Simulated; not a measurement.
# Run report: ZrNH₃ClF₃, nudged elastic band

ZrNH₃ClF₃, computed with RKS PBE/def2-SVP.

One setting was made poor on purpose. It belongs to a series of runs on one base structure; here: band between the two ends. Figures and captions count atoms from 1; the log counts them from 0 in places.

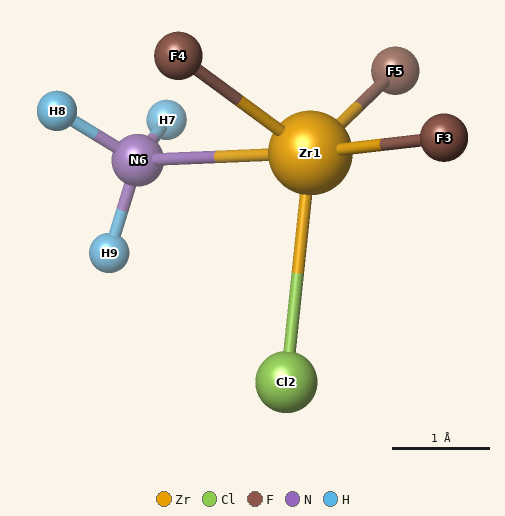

The starting structure (ball-and-stick view, seen at a tilt; atoms are numbered from 1 in the order of the input). Sticks mark near contacts. Bond lengths as drawn: Cl–Zr 2.40 Å, F–Zr 1.92 Å, H–N 1.03 Å and N–Zr 2.48 Å.

### Input file
```yaml
crystal:
  periodic: [false, false, false]
  atoms:
    - { symbol: Zr, position_ang: [-0.054255, 0.019346, 0.168719] }
    - { symbol: Cl, position_ang: [0.542413, -0.223583, 2.476964] }
    - { symbol: F, position_ang: [1.68512, 0.05317, -0.63664] }
    - { symbol: F, position_ang: [-0.688623, 1.739412, -0.410785] }
    - { symbol: F, position_ang: [-0.773097, -1.518983, -0.733556] }
    - { symbol: "N", position_ang: [-2.352181, -0.013499, 1.090096] }
    - { symbol: H, position_ang: [-2.904806, -0.798193, 0.71604] }
    - { symbol: H, position_ang: [-2.869162, 0.848622, 0.865261] }
    - { symbol: H, position_ang: [-2.35731, -0.10629, 2.115801] }
basis:
  gaussian: { orbitals: def2-SVP }
hamiltonian:
  xc: pbe
neb:
  order_check: false
  images: 2
  f_tol: 0.05
  max_iterations: 60
  climbing: false
  final_atoms:
    - { symbol: Zr, position_ang: [-0.20248295, 0.45727571, 0.09740407] }
    - { symbol: Cl, position_ang: [-0.09538074, 1.66451359, 2.16243201] }
    - { symbol: F, position_ang: [0.35620954, -1.38214829, 0.1151815] }
    - { symbol: F, position_ang: [1.2874496, 1.22420471, -0.83582558] }
    - { symbol: F, position_ang: [-1.60098711, 0.92204951, -1.13764771] }
    - { symbol: "N", position_ang: [-2.14524447, -0.59491192, 1.18291141] }
    - { symbol: H, position_ang: [-2.54451326, -1.35772984, 0.6156211] }
    - { symbol: H, position_ang: [-2.91232765, 0.07173532, 1.35224911] }
    - { symbol: H, position_ang: [-1.91462396, -1.00498679, 2.09957409] }
  initial_path:
    images:
      - { positions_ang: [[-0.054255, 0.019346, 0.168719], [0.542413, -0.223583, 2.476964], [1.68512, 0.05317, -0.63664], [-0.688623, 1.739412, -0.410785], [-0.773097, -1.518983, -0.733556], [-2.352181, -0.013499, 1.090096], [-2.904806, -0.798193, 0.71604], [-2.869162, 0.848622, 0.865261], [-2.35731, -0.10629, 2.115801]] }
      - { positions_ang: [[-0.01660098, 0.01933682, 0.05901581], [0.17548444, -0.11912362, 2.74088832], [1.80947897, 0.04434959, -0.64432499], [-0.84879967, 1.68227835, -0.54334474], [-0.87580491, -1.5571473, -0.71565408], [-2.37244246, -0.00814442, 0.88789662], [-3.03527824, -0.66472487, 0.42528674], [-2.73746329, 0.66726424, 1.37118002], [-1.87047486, -0.06408679, 2.0709563]] }
      - { positions_ang: [[-0.0660103, 0.16531339, 0.03524416], [-0.03711347, 0.51024191, 2.63604432], [1.36650882, -0.43408984, -0.39371782], [-0.19010881, 1.51054259, -0.68502493], [-1.15176829, -0.7434698, -0.85035131], [-2.30346361, -0.20194872, 0.91883509], [-2.91518066, -0.85123716, 0.39181377], [-2.75185184, 0.40830202, 1.53350939], [-1.72291285, -0.36365239, 2.06554733]] }
      - { positions_ang: [[-0.20248295, 0.45727571, 0.09740407], [-0.09538074, 1.66451359, 2.16243201], [0.35620954, -1.38214829, 0.1151815], [1.2874496, 1.22420471, -0.83582558], [-1.60098711, 0.92204951, -1.13764771], [-2.14524447, -0.59491192, 1.18291141], [-2.54451326, -1.35772984, 0.6156211], [-2.91232765, 0.07173532, 1.35224911], [-1.91462396, -1.00498679, 2.09957409]] }
```

Machine: 4 threads of INTEL XEON PLATINUM @ 2.10GHz (Emerald Rapids), 24 GiB of memory available, shared host.

Launch command:
```bash
dft run input.yaml --threads 4 --pin off --max-ram 5120MiB --backend cpu --events-out ev --progress --plain --runs-dir out
```

### What the program printed
```
Engine: dft, x86_64-unknown-linux-gnu
Functional definition: PBE
  parameter kappa = 0.804
  parameter beta = 0.06672455060314922
  exchange = pbe_x(kappa = kappa, mu = beta*pi^2/3)
  correlation = pbe_c(beta = beta)
1263 factors; their error is unknown
mean field evaluation 1: about -23466.5682 eV, gradient 7.9e1 eV
mean field evaluation 2: about -23390.0900 eV, gradient 2.3e2 eV
mean field evaluation 4: about -23476.7704 eV, gradient 1.6e1 eV
mean field evaluation 8: about -23477.2502 eV, gradient 1.3e-1 eV
mean field evaluation 16: about -23477.1895 eV, gradient 4.2e-4 eV
mean field -23477.18952461 eV, -862.7708016190 hartree, gradient 1.5e-5 eV, S^2 0.000000; 0 other end points of the search recorded, 0 dependent functions left out
the calculation of the forces begins
reference -23477.18960630 eV, -862.7708046210 hartree; 33, 33 occupied and 87, 87 virtual orbitals, 1263 factors
1263 factors; their error is unknown
mean field evaluation 32: about -23477.1984 eV, gradient 2.6e-2 eV
mean field -23477.19837034 eV, -862.7711266932 hartree, gradient 1.7e-5 eV, S^2 0.000000; 0 other end points of the search recorded, 0 dependent functions left out
[... from here on the field's lines of each further geometry are left out, up to the last ...]
NEB iter   1: max|band force component| = 2.432e1 eV/Å  barrier→ = 9.5199 eV  barrier← = 9.5287 eV  Δτ_max = 0.1983 Å  (118 SCF iters)
NEB iter   2: max|band force component| = 5.925e0 eV/Å  barrier→ = 2.7558 eV  barrier← = 2.7646 eV  Δτ_max = 0.1987 Å  (69 SCF iters)
NEB iter   3: max|band force component| = 3.941e0 eV/Å  barrier→ = 1.8001 eV  barrier← = 1.8089 eV  Δτ_max = 0.1989 Å  (70 SCF iters)
NEB iter   4: max|band force component| = 2.764e0 eV/Å  barrier→ = 1.3541 eV  barrier← = 1.3629 eV  Δτ_max = 0.2000 Å  (70 SCF iters)
NEB iter   5: max|band force component| = 1.897e0 eV/Å  barrier→ = 0.9902 eV  barrier← = 0.9991 eV  Δτ_max = 0.2000 Å  (69 SCF iters)
NEB iter   6: max|band force component| = 7.809e-1 eV/Å  barrier→ = 0.5863 eV  barrier← = 0.5952 eV  Δτ_max = 0.2000 Å  (68 SCF iters)
NEB iter   7: max|band force component| = 5.974e-1 eV/Å  barrier→ = 0.2674 eV  barrier← = 0.2762 eV  Δτ_max = 0.1988 Å  (64 SCF iters)
NEB iter   8: max|band force component| = 3.697e-1 eV/Å  barrier→ = 0.2122 eV  barrier← = 0.2211 eV  Δτ_max = 0.0909 Å  (62 SCF iters)
NEB iter   9: max|band force component| = 2.728e-1 eV/Å  barrier→ = 0.1910 eV  barrier← = 0.1998 eV  Δτ_max = 0.0428 Å  (58 SCF iters)
NEB iter  10: max|band force component| = 1.565e-1 eV/Å  barrier→ = 0.1862 eV  barrier← = 0.1951 eV  Δτ_max = 0.0192 Å  (59 SCF iters)
NEB iter  11: max|band force component| = 5.498e-2 eV/Å  barrier→ = 0.1862 eV  barrier← = 0.1950 eV  Δτ_max = 0.0086 Å  (53 SCF iters)
the calculation of the forces begins
reference -23477.01145895 eV, -862.7642578264 hartree; 33, 33 occupied and 87, 87 virtual orbitals, 1263 factors
1263 factors; their error is unknown
mean field -23477.00335177 eV, -862.7639598932 hartree, gradient 7.6e-6 eV, S^2 0.000000; 1 other end points of the search recorded, 0 dependent functions left out
the calculation of the forces begins
reference -23477.00343326 eV, -862.7639628877 hartree; 33, 33 occupied and 87, 87 virtual orbitals, 1263 factors
NEB iter  12: max|band force component| = 1.947e-2 eV/Å  barrier→ = 0.1862 eV  barrier← = 0.1950 eV  Δτ_max = 0.0000 Å  (112 SCF iters)
```

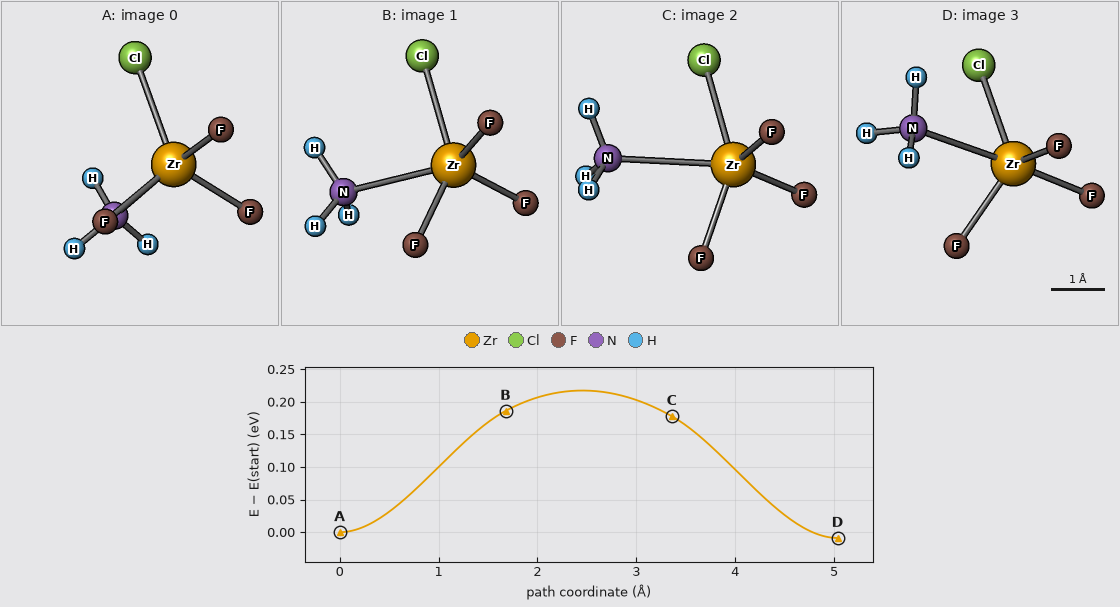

Images of the last band (counted from 0; ball-and-stick, seen at an oblique angle) above the energy along the path; the line is a cubic interpolation that uses the forces. The highest image is number 1, 0.186 eV above the start and 0.195 eV above the end; the end lies 0.009 eV below the start. The path is 5.04 Å long. The band converged in 12 iterations.

```
Total energy: -23477.00343326 eV, -862.7639628877 hartree
Atom 0 at    -0.151592     0.215823     0.085759 Å, force     0.003181    -0.006952    -0.000807 eV/Å
Atom 1 at     0.345006     0.605264     2.436101 Å, force     0.016091    -0.035755     0.007659 eV/Å
Atom 2 at     1.534208    -0.591888    -0.314395 Å, force     0.021279     0.024597    -0.014433 eV/Å
Atom 3 at    -0.289633     1.959493    -0.680936 Å, force    -0.033002     0.001534     0.009456 eV/Å
Atom 4 at    -1.153909    -0.923280    -1.125992 Å, force     0.019072    -0.040107     0.009310 eV/Å
Atom 5 at    -2.266723    -0.257153     1.184437 Å, force    -0.007477     0.013883    -0.000673 eV/Å
Atom 6 at    -2.749054    -1.028319     0.699746 Å, force    -0.008625     0.014020    -0.003055 eV/Å
Atom 7 at    -2.920253     0.540336     1.197371 Å, force    -0.001885     0.014304    -0.006276 eV/Å
Atom 8 at    -2.119950    -0.520274     2.169809 Å, force    -0.008636     0.014476    -0.001181 eV/Å
Dipole moment:    -1.128086    -0.219660     0.370732 e Å
this run last wrote the band of iteration 12 to [file]
```

### The last band as extended XYZ (Å, eV, eV/Å)
```
9
Properties=species:S:1:pos:R:3:forces:R:3 image=0 energy=-23477.18953
Zr   -0.0543    0.0193    0.1687    0.0013  -0.0011  -0.0023
Cl    0.5424   -0.2236    2.4770    0.0011  -0.0004   0.0000
F     1.6851    0.0532   -0.6366   -0.0022   0.0004   0.0017
F    -0.6886    1.7394   -0.4108   -0.0006   0.0008   0.0004
F    -0.7731   -1.5190   -0.7336   -0.0002  -0.0001   0.0010
N    -2.3522   -0.0135    1.0901    0.0000   0.0007  -0.0021
H    -2.9048   -0.7982    0.7160    0.0018  -0.0031   0.0025
H    -2.8692    0.8486    0.8653    0.0020   0.0025   0.0024
H    -2.3573   -0.1063    2.1158   -0.0031   0.0003  -0.0036
9
Properties=species:S:1:pos:R:3:forces:R:3 image=1 energy=-23477.00335
Zr   -0.1516    0.2158    0.0858    0.0032  -0.0070  -0.0008
Cl    0.3450    0.6053    2.4361    0.0161  -0.0358   0.0077
F     1.5342   -0.5919   -0.3144    0.0213   0.0246  -0.0144
F    -0.2896    1.9595   -0.6809   -0.0330   0.0015   0.0095
F    -1.1539   -0.9233   -1.1260    0.0191  -0.0401   0.0093
N    -2.2667   -0.2572    1.1844   -0.0075   0.0139  -0.0007
H    -2.7491   -1.0283    0.6997   -0.0086   0.0140  -0.0031
H    -2.9203    0.5403    1.1974   -0.0019   0.0143  -0.0063
H    -2.1199   -0.5203    2.1698   -0.0086   0.0145  -0.0012
9
Properties=species:S:1:pos:R:3:forces:R:3 image=2 energy=-23477.01138
Zr   -0.2062    0.3450    0.0626   -0.0187   0.0048   0.0015
Cl    0.0746    1.1936    2.3232   -0.0122   0.0368  -0.0045
F     1.0494   -1.0867   -0.0905   -0.0274  -0.0235   0.0150
F     0.4247    1.9314   -0.7977    0.0407   0.0048  -0.0138
F    -1.5459   -0.0318   -1.2905   -0.0111   0.0428  -0.0104
N    -2.1486   -0.5091    1.2283    0.0259  -0.0097  -0.0067
H    -2.6163   -1.2691    0.7125    0.0011  -0.0238   0.0097
H    -2.8453    0.2464    1.3124   -0.0023  -0.0115   0.0036
H    -1.9584   -0.8196    2.1917    0.0039  -0.0206   0.0057
9
Properties=species:S:1:pos:R:3:forces:R:3 image=3 energy=-23477.19837
Zr   -0.2025    0.4573    0.0974    0.0005   0.0042  -0.0161
Cl   -0.0954    1.6645    2.1624   -0.0053  -0.0058  -0.0044
F     0.3562   -1.3821    0.1152    0.0042   0.0048   0.0025
F     1.2874    1.2242   -0.8358   -0.0018  -0.0061   0.0035
F    -1.6010    0.9221   -1.1376    0.0050   0.0025   0.0049
N    -2.1452   -0.5949    1.1829   -0.0124  -0.0100   0.0109
H    -2.5445   -1.3577    0.6156    0.0087   0.0146   0.0085
H    -2.9123    0.0717    1.3522    0.0047  -0.0054   0.0005
H    -1.9146   -1.0050    2.0996   -0.0034   0.0011  -0.0104
```

### Summary

```tsv
quantity	value
outcome	converged
highest image above the start	0.186 eV
highest image above the end	0.195 eV
wall time	27 s (CPU time 95 s)
peak memory	0.19 GiB
```

### Remarks

A deliberately poor setting: few images. Whether the highest image is a saddle point, and of what order, was not checked.
